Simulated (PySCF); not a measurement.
**Run report: C$_{2}$H$_{8}$N$_{2}$, excited-state calculation**

System: C$_{2}$H$_{8}$N$_{2}$ (1,2-dimethylhydrazine).
Method: TDDFT PBE0/def2-SVPD, vertical, gas phase, core orbitals frozen in the response (PySCF 2.14.0).

The geometry comes from this level: GFN2-xTB.

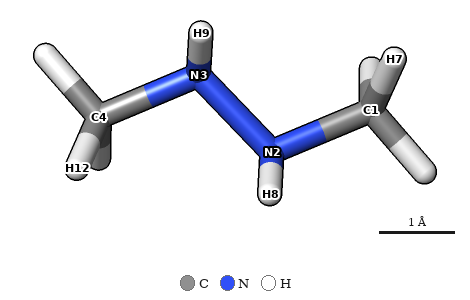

Fig. 1: The input geometry (stick view, seen on its broad side; atoms are numbered from 1 in the order of the input).

Input file:
```
{"job": {"kind": "uv", "xc": "PBE0", "basis": "def2-SVPD", "nstates": 6, "ntriplets": 2}, "charge": 0, "multiplicity": 1}
C      1.810626    -0.124698    -0.154471
N      0.419789    -0.496102    -0.281020
N     -0.421302     0.487111     0.294661
C     -1.789036     0.311321    -0.138106
H      1.945603     0.840591    -0.638439
H      2.413525    -0.871683    -0.666700
H      2.151056    -0.042117     0.889038
H      0.263359    -1.422668     0.131774
H     -0.371380     0.480102     1.319779
H     -1.806638     0.369512    -1.224781
H     -2.388459     1.119998     0.275621
H     -2.225946    -0.652053     0.166616
```

The first line tells a small driver script what to run in PySCF; the rest is the geometry in Å.

Machine: 1 CPU thread, shared host.

Launched with:
```bash
OMP_NUM_THREADS=1 python <driver script> task.json out
```

What the program printed:
```
coarse grid: 9256 points
cycle   1  E = -190.0863672914  dE =  2.263e-01  |g| = 3.089e-01  |ddm| = 4.041e+00
cycle   2  E = -190.0880098988  dE = -1.643e-03  |g| = 3.119e-01  |ddm| = 1.507e+00
cycle   3  E = -190.1122079063  dE = -2.420e-02  |g| = 5.054e-02  |ddm| = 6.819e-01
cycle   4  E = -190.1126791977  dE = -4.713e-04  |g| = 1.976e-02  |ddm| = 8.295e-02
cycle   5  E = -190.1127628233  dE = -8.363e-05  |g| = 3.790e-03  |ddm| = 2.531e-02
cycle   6  E = -190.1127660894  dE = -3.266e-06  |g| = 6.605e-04  |ddm| = 1.050e-02
final grid: 87376 points
cycle   7  E = -190.1314590018  dE = -2.247e-05  |g| = 7.736e-03  |ddm| = 8.101e-02
cycle   8  E = -190.1314528188  dE =  6.183e-06  |g| = 9.290e-03  |ddm| = 2.734e-02
cycle   9  E = -190.1314741154  dE = -2.130e-05  |g| = 8.899e-04  |ddm| = 1.583e-02
cycle  10  E = -190.1314742879  dE = -1.724e-07  |g| = 1.296e-04  |ddm| = 1.262e-03
cycle  11  E = -190.1314742915  dE = -3.593e-09  |g| = 2.124e-05  |ddm| = 2.207e-04
cycle  12  E = -190.1314742916  dE = -1.198e-10  |g| = 4.685e-06  |ddm| = 5.586e-05
```

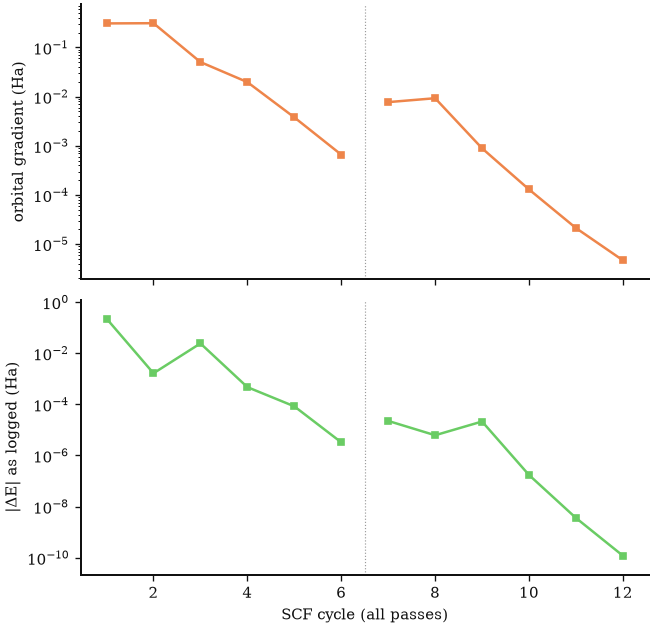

Fig. 2: Convergence of the self-consistent field: orbital gradient and size of the energy change against the SCF cycle. The dotted line marks the change from a coarse to the final integration grid. The first 6 cycles use a coarse grid, the final grid takes over at cycle 7, and the field converges after 12 cycles in all.

```
converged SCF energy = -190.1314742916

Static polarisability (au): isotropic 46.843, principal 41.081 43.843 55.604

Singlet excitations
state   eV       nm        f      main configurations
  1   5.6011    221.4   0.01911   H->L 0.97
  2   6.4677    191.7   0.00250   H->L+1 0.64, H-1->L 0.30
  3   6.6461    186.6   0.01170   H-1->L 0.50, H->L+1 0.35, H->L+2 0.13
  4   6.9546    178.3   0.04824   H->L+2 0.81, H-1->L 0.17
  5   7.0550    175.7   0.00387   H->L+3 0.95
  6   7.5803    163.6   0.05398   H-1->L+1 0.95

Triplet excitations (Tamm-Dancoff, eV): 5.3064 6.2332
```

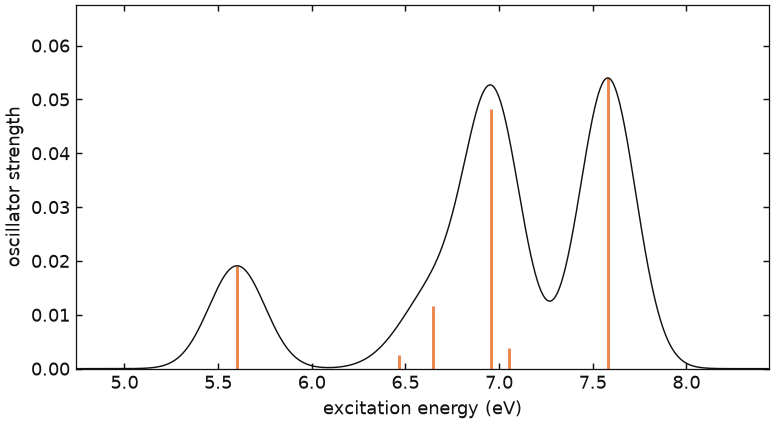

Fig. 3: Computed excitations as sticks (degenerate states added up, dark ones marked on the axis), with a Gaussian envelope of 0.35 eV full width at half maximum, scaled to the tallest. Of the 6 states the lowest lies at 5.60 eV (f = 0.019); the strongest line is at 7.58 eV, or 164 nm (f = 0.054).

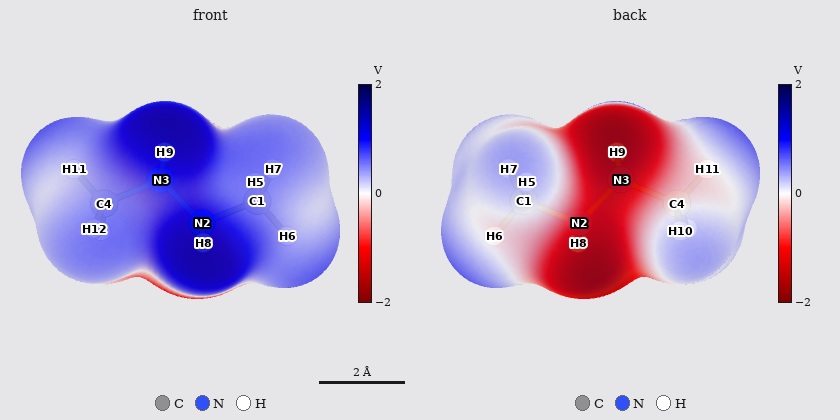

Fig. 4: The electrostatic potential painted on the density surface at 0.002 e/bohr³, seen face on and from behind; red is negative and blue positive.

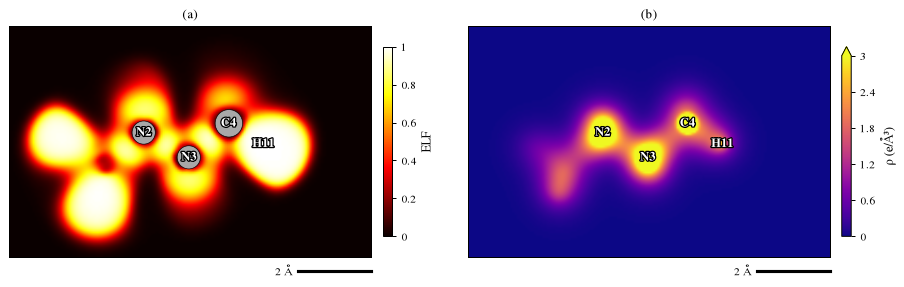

Fig. 5: (a) ELF; (b) electron density on the plane of atoms N3, C4 and H11. Grey discs, where drawn, cover atomic cores. The section cuts through N, C and H sites.

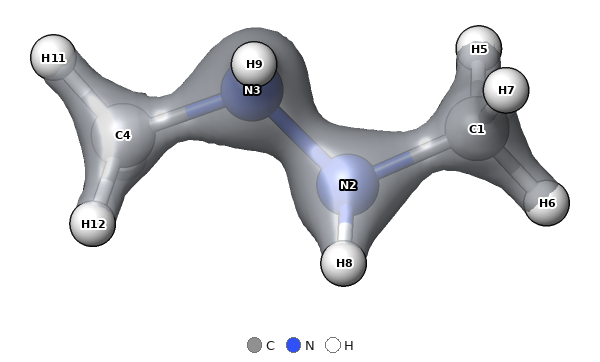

Fig. 6: Isosurface of the electron density at 1.5 e/Å³ (grey), seen at a tilt. At this value the surface is in one piece. On the grid the lowest density along these lines, outside the cores, is 2.2 e/Å³ (N–N, 1.42 Å), 1.9 e/Å³ (C–N, 1.45 Å), 2.2 e/Å³ (N–H, 1.03 Å) and 1.9 e/Å³ (C–H, 1.09 Å).

Results in brief:

| quantity | value |
| --- | --- |
| outcome | converged |
| total energy | −190.131474 hartree |
| HOMO | −6.23 eV |
| LUMO | 0.72 eV |
| dipole moment | 1.70 D |
| mean polarisability | 46.84 a.u. |
| lowest singlet excitation | 5.60 eV |
| wall time | 12 s |
| peak memory | 0.58 GiB |

Hardware used: one thread of Arm Neoverse V1. The machine was shared with other jobs.
